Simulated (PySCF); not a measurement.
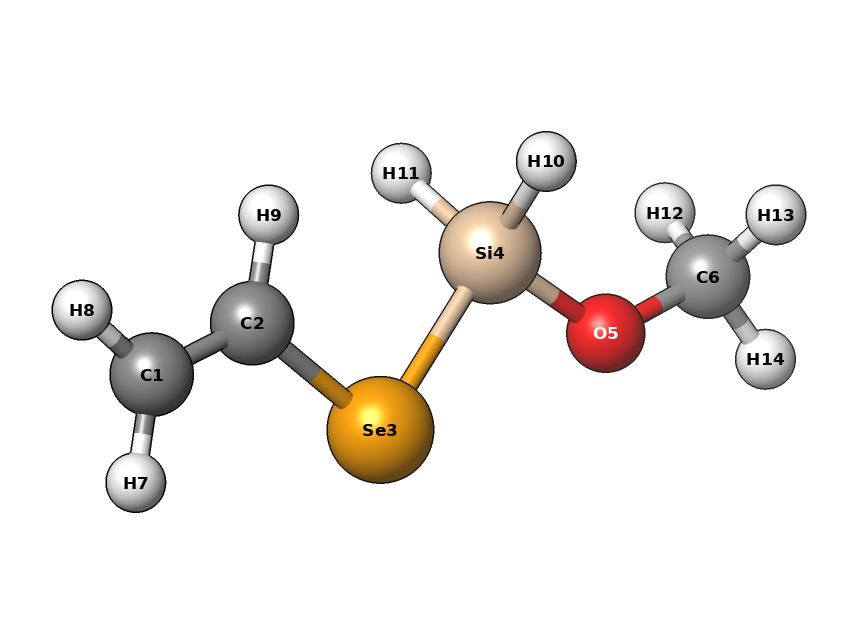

The computed structure is the end point of a GFN2-xTB optimisation. No frequency run is at hand to confirm it as a minimum. Method: B3LYP/pcJ-1 (pcSseg-1 on Se) indirect spin-spin coupling, non-relativistic, gas phase (PySCF 2.14.0). Isotopes: 13C, 1H, 17O, 29Si.

Give the spin–spin coupling constants of these pairs, with the number of bonds between them: Si4/H10, Si4/C6, Si4/H9, Si4/H12.

```tsv
pair	bonds apart	J (Hz)
Si4, H10	1	−236.7
Si4, C6	2	2.0
Si4, H9	3	−7.0
Si4, H12	3	−2.0
```

The geometry is semi-empirical. Around Se, Si such bond lengths and angles can be off by a tenth of an ångström or more and by several degrees, and values that hang on the shape move with them.

The PySCF run behind this (14 atoms in its input) took 2.2 min on one thread of Arm Neoverse N1, with a peak memory of 1 GiB. The host was shared with other jobs, which can slow a run.
